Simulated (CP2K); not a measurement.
# Two attempts at C4H7As (SMILES C=C1CC1[AsH2])

Aim: energy and gradient of C4H7As at PM6.

The calculation is run with CP2K 2026.2.

3 further runs of the same task are left out: 1 that didn't finish, 2 set aside as unsound or not needed.

### 1 The structure to begin with

C4H7As: 12 atoms, total charge 0, spin state singlet. SMILES: `C=C1CC1[AsH2]`. Geometry: a GFN2-xTB relaxation, a rough one for these elements and not checked as a minimum. This is one conformer, not always the lowest.

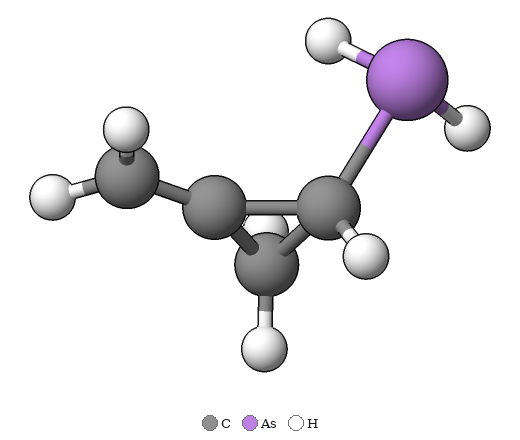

Viewed from a chosen angle; carbon grey, arsenic purple, hydrogen white.

### 2 Try one

run.inp reads:

```
&GLOBAL
   PROJECT_NAME run
   RUN_TYPE ENERGY_FORCE
   PRINT_LEVEL MEDIUM
&END GLOBAL

&FORCE_EVAL
   METHOD QS
   &DFT
      CHARGE 6
      MULTIPLICITY 1
      &QS
         METHOD PM6
         EPS_DEFAULT 1.0E-10
         &SE
            &COULOMB
               CUTOFF [angstrom] 50
               RC_RANGE [angstrom] 0
            &END COULOMB
            &EXCHANGE
               CUTOFF [angstrom] 50
               RC_RANGE [angstrom] 0
            &END EXCHANGE
         &END SE
      &END QS
      &POISSON
         PERIODIC NONE
         POISSON_SOLVER ANALYTIC
      &END POISSON
      # self-consistent field
      &SCF
         SCF_GUESS ATOMIC
         EPS_SCF 1.0E-07
         MAX_SCF 53
         ADDED_MOS 8
         &DIAGONALIZATION
            ALGORITHM STANDARD
         &END DIAGONALIZATION
         &MIXING
            METHOD DIRECT_P_MIXING
            ALPHA 0.4
         &END MIXING
      &END SCF
      &PRINT
         &MOMENTS
            PERIODIC F
            REFERENCE COM
            MAX_MOMENT 1
         &END MOMENTS
         &MO ON
            ENERGIES T
            OCCUPATION_NUMBERS T
            NDIGITS 6
            &EACH
               QS_SCF 0
            &END EACH
            ADD_LAST NUMERIC
         &END MO
         &HIRSHFELD OFF
         &END HIRSHFELD
      &END PRINT
   &END DFT
   # structure
   &SUBSYS
      # box in angstrom
      &CELL
         ABC [angstrom] 19.7 20.9 19.9
         PERIODIC NONE
      &END CELL
      &COORD
         UNIT bohr
         C     -1.9446794     3.3210803     0.1841160
         C     -0.4545736     1.3793678     0.5413309
         C      0.2036747    -0.8230702     2.0768657
         C      1.6722564    -0.1617417    -0.3068159
         As     1.3971879    -2.2352625    -3.3915104
         H     -3.4714269     3.7477615     1.4656527
         H     -1.6967662     4.5807906    -1.3999091
         H     -1.0440359    -2.4476678     2.0259565
         H      1.0852508    -0.5261753     3.8989585
         H      3.5496049     0.6358361    -0.0441062
         H     -1.3532707    -2.8030497    -2.9858807
         H      2.0567968    -4.6678503    -2.0646770
      &END COORD
      &TOPOLOGY
         &CENTER_COORDINATES
         &END CENTER_COORDINATES
      &END TOPOLOGY
   &END SUBSYS
   &PRINT
      &FORCES ON
      &END FORCES
   &END PRINT
&END FORCE_EVAL
```

Launch:

```bash
$ OMP_NUM_THREADS=1 cp2k.psmp -i run.inp -o run.out
```

What it wrote:

```text
CP2K| version string:                                       CP2K version 2026.2
 CP2K| Input file name                                                   run.inp

[... 151 lines left out ...]
  Step     Update method      Time    Convergence         Total energy    Change
[... 62 lines left out ...]
  Total energy [eV]:                                         -571.28369661580496

  Atomic reference energy [eV]:                               711.05631189396490
  Heat of formation [kcal/mol]:                              3223.23333558780087

 *******************************************************************************
 *   ___                                                                       *
 *  /   \                                                                      *
 * [ABORT]                                                                     *
 *  \___/     SCF run NOT converged. To continue the calculation regardless,   *
 *    |             please set the keyword IGNORE_CONVERGENCE_FAILURE.         *
 *  O/|                                                                        *
 * /| |                                                                        *
 * / \                                                            qs_scf.F:702 *
 *******************************************************************************

 ===== Routine Calling Stack =====

            4 scf_env_do_scf
            3 qs_energies
            2 qs_forces
            1 CP2K
```

Wall time 1.4 s (1 thread of Intel Xeon Platinum 8488C (Sapphire Rapids), shared host); peak memory 0.18 GiB.

### 3 Diagnosis

No converged result was reached.

The log says `\___/     SCF run NOT converged. To continue the calculation regardless,`. The fault: the charge typed isn't that of the species meant. To mend it: charge 0 in place of 6.

### 4 The mended input

run.inp reads:

```
&GLOBAL
  PROJECT_NAME run
  RUN_TYPE ENERGY_FORCE
  PRINT_LEVEL MEDIUM
&END

&FORCE_EVAL
  METHOD QS
  &DFT
    &QS
      METHOD PM6
      EPS_DEFAULT 1.0E-10
      &SE
        &COULOMB
          CUTOFF [angstrom] 50
          RC_RANGE [angstrom] 0
        &END
        &EXCHANGE
          CUTOFF [angstrom] 50
          RC_RANGE [angstrom] 0
        &END
      &END
    &END
    &POISSON
      PERIODIC NONE
      POISSON_SOLVER ANALYTIC
    &END
    &SCF
      SCF_GUESS ATOMIC
      EPS_SCF 1.0E-07
      MAX_SCF 150
      ADDED_MOS 8
      &DIAGONALIZATION
        ALGORITHM STANDARD
      &END
      &MIXING
        METHOD DIRECT_P_MIXING
        ALPHA 0.4
      &END
    &END
    &PRINT
      &MOMENTS
        PERIODIC F
        REFERENCE COM
        MAX_MOMENT 1
      &END
      &MO ON
        ENERGIES T
        OCCUPATION_NUMBERS T
        NDIGITS 6
        &EACH
          QS_SCF 0
        &END
        ADD_LAST NUMERIC
      &END
      &HIRSHFELD OFF
      &END
    &END
  &END
  &SUBSYS
    &CELL
      ABC 19.7 20.9 19.9
      PERIODIC NONE
    &END
    &COORD
      UNIT bohr
      C     -1.9446794     3.3210803     0.1841160
      C     -0.4545736     1.3793678     0.5413309
      C      0.2036747    -0.8230702     2.0768657
      C      1.6722564    -0.1617417    -0.3068159
      As     1.3971879    -2.2352625    -3.3915104
      H     -3.4714269     3.7477615     1.4656527
      H     -1.6967662     4.5807906    -1.3999091
      H     -1.0440359    -2.4476678     2.0259565
      H      1.0852508    -0.5261753     3.8989585
      H      3.5496049     0.6358361    -0.0441062
      H     -1.3532707    -2.8030497    -2.9858807
      H      2.0567968    -4.6678503    -2.0646770
    &END
    &TOPOLOGY
      &CENTER_COORDINATES
      &END
    &END
  &END
  &PRINT
    &FORCES ON
    &END
  &END
&END
```

Launch:

```bash
$ OMP_NUM_THREADS=1 cp2k.psmp -i run.inp -o run.out
```

What it wrote:

```text
CP2K| version string:                                       CP2K version 2026.2
[...]
 GLOBAL| Method name                                                        CP2K
[...]
 GLOBAL| Run type                                                   ENERGY_FORCE
[...]
                             - Atoms:                                         12
[...]
                             - Spherical basis functions:                     32
[...]
 Number of electrons:                                                         28
[...]
     1 P_Mix/Diag. 0.40E+00    0.0     0.94066028       -18.2370921105 -1.82E+01
[...]
    22 DIIS/Diag.  0.48E-07    0.0     0.00000009       -26.0428752512 -9.24E-14
  *** SCF run converged in    22 steps ***
  Core-core repulsion energy [eV]:                           1968.07993674737918
  Core Hamiltonian energy [eV]:                             -1123.27880250671615
  Two-electron integral energy [eV]:                        -3106.92761886059679
  Electronic energy [eV]:                                   -2676.74261193701432
  Total energy [eV]:                                         -708.66267518963548
  Atomic reference energy [eV]:                               711.05631189396490
  Heat of formation [kcal/mol]:                                55.19857808575083
[...]
 SE_DIPOLE| Moment [Debye]          0.14131972       1.24758461       0.02933920
 SE_DIPOLE| Derivative [a.u.]       0.00000000       0.00000000       0.00000000
 ENERGY| Total FORCE_EVAL ( QS ) energy [hartree]            -26.042875251230207
 FORCES| Atomic forces [hartree/bohr]
 FORCES|   Atom     x               y               z               |f|
 FORCES|      1 -2.01559228E-03  3.82826858E-03 -2.76755485E-04   4.33530232E-03
 FORCES|      2 -8.42235905E-03  1.15169829E-02 -2.48391242E-03   1.44826395E-02
 FORCES|      3 -3.44673673E-03 -7.52140681E-03  1.24390209E-02   1.49392367E-02
 FORCES|      4  1.07629297E-02 -6.83608751E-03 -2.15505562E-02   2.50399525E-02
 FORCES|      5  1.52801818E-03  2.65312725E-03  9.68167595E-03   1.01542490E-02
 FORCES|      6 -1.43620685E-03  2.92010260E-03 -1.27310462E-03   3.49435040E-03
 FORCES|      7 -2.65401950E-03  2.34819411E-03  2.22749817E-04   3.55069747E-03
 FORCES|      8 -1.38676939E-03 -4.21890526E-03  6.26681400E-03   7.68083646E-03
 FORCES|      9  6.05788418E-04 -2.95112726E-03  4.66882298E-03   5.55644128E-03
 FORCES|     10  7.94423750E-03  1.85896574E-03  4.21859310E-04   8.16973857E-03
 FORCES|     11 -9.36413584E-03  1.44960246E-03 -6.70394760E-03   1.16073813E-02
 FORCES|     12  7.88484580E-03 -5.04771677E-03 -1.41266656E-03   9.46815002E-03
 FORCES| Sum     3.19189120E-16  5.55111512E-17  2.58473798E-16
[...]
```

It took 1.3 s on 1 thread of Intel Xeon Platinum 8488C (Sapphire Rapids), shared host; peak memory 0.19 GiB.

### 5 Outcome

At PM6:

| quantity | value |
| --- | --- |
| total energy | -26.04288 Eh |
| dipole moment | 1.26 D |
| HOMO energy | -9.48 eV |
| LUMO energy | 1.26 eV |
| HOMO–LUMO gap | 10.73 eV |
| heat of formation at this unrelaxed shape | 55.2 kcal/mol |
| largest force on an atom | 1.288 eV/Å |

What this shows: The largest force is 1.29 eV/Å: the shape isn't a stationary point for this species at this level.
